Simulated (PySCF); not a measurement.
# C$_{4}$H$_{6}$F$_{2}$O$_{2}$Si: what the fields show

```xyz
15

O    -1.2109   -0.5372    1.6971
C    -1.6109   -0.3926    0.5789
C    -0.6954   -0.0531   -0.5700
F    -1.3998   -0.0926   -1.7584
C    -0.1598    1.3813   -0.3559
O     0.9040    1.3520    0.5405
Si    1.6016   -0.1125    0.7906
C     0.5212   -0.9718   -0.5576
F     0.1567   -2.2747   -0.2933
H    -2.6764   -0.4618    0.3031
H    -0.9418    2.0381    0.0385
H     0.1713    1.7714   -1.3255
H     2.9792   -0.0358    0.3168
H     1.3834   -0.6192    2.1283
H     0.9735   -0.9835   -1.5551
```

Geometry: GFN2-xTB.

Method: PBE0/pcSseg-1, SCF density, gas phase, non-relativistic in PySCF.

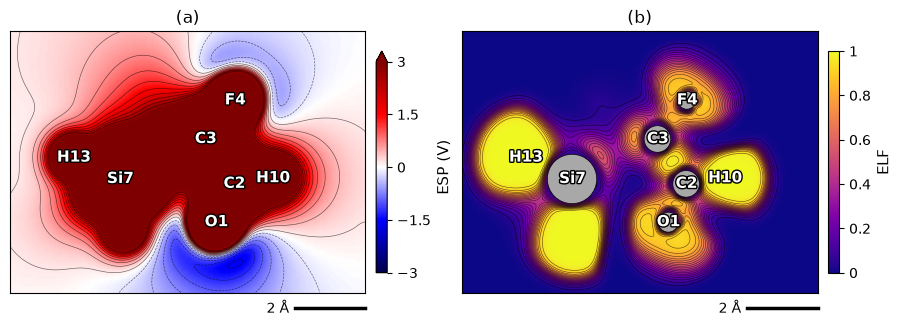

Figure 1. (a) electrostatic potential; (b) ELF on the plane of atoms O1, C2 and H10. Grey discs cover the atomic cores in the ELF map.

Question: What does the map show?

Answer: The plane passes through O, C, F, Si and H nuclei.
C–O (1.20 Å): the ELF peaks at about 0.85 between the atoms (a multiple bond).
C–F (1.38 Å): the ELF peaks at about 0.85 between the atoms, as expected for a shared but strongly polarised pair.
C–C (1.51 Å): the ELF peaks at about 0.95 between the atoms, as expected for localised, covalent bonding.
C–H (1.10 Å): the ELF climbs to about 1 towards the hydrogen, as it does in any bond to H (an ordinary covalent bond to hydrogen).
Si–H (1.46 Å): the ELF climbs to about 1 towards the hydrogen.
The ELF also peaks beside O1 and F4, away from the bonds: lone-pair regions.
In this plane, outside the dense part of the molecule, the potential is most negative (−1.6 V) near O1.

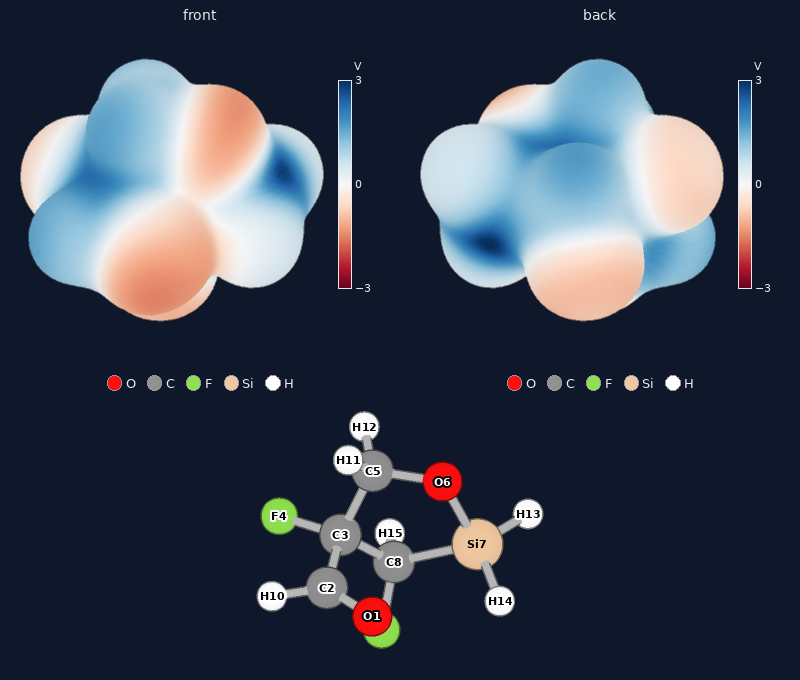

Figure 2. The molecular electrostatic potential painted on the density surface at 0.004 e/bohr³, seen from the front and from behind; red is negative and blue positive. The bare structure is drawn below in the same view.

Question: Which sites attract a positive test charge, and which a negative one?

Answer: A positive charge is drawn to the negative regions and a negative charge to the positive ones. The most negative region (about −1.4 V) lies over O1, the most positive (about +2.8 V) over Si7. O1 is a likely acceptor of a hydrogen bond.

Question: How polar is the molecule by this calculation?

Answer: Its dipole moment is 1.73 D.

Timing: the PBE0/pcSseg-1 NMR shielding run behind this (15 atoms in its input) took 73 s of wall time on one thread of Arm Neoverse N1, with a peak memory of 0.85 GiB. The host was shared, so the time is rough.
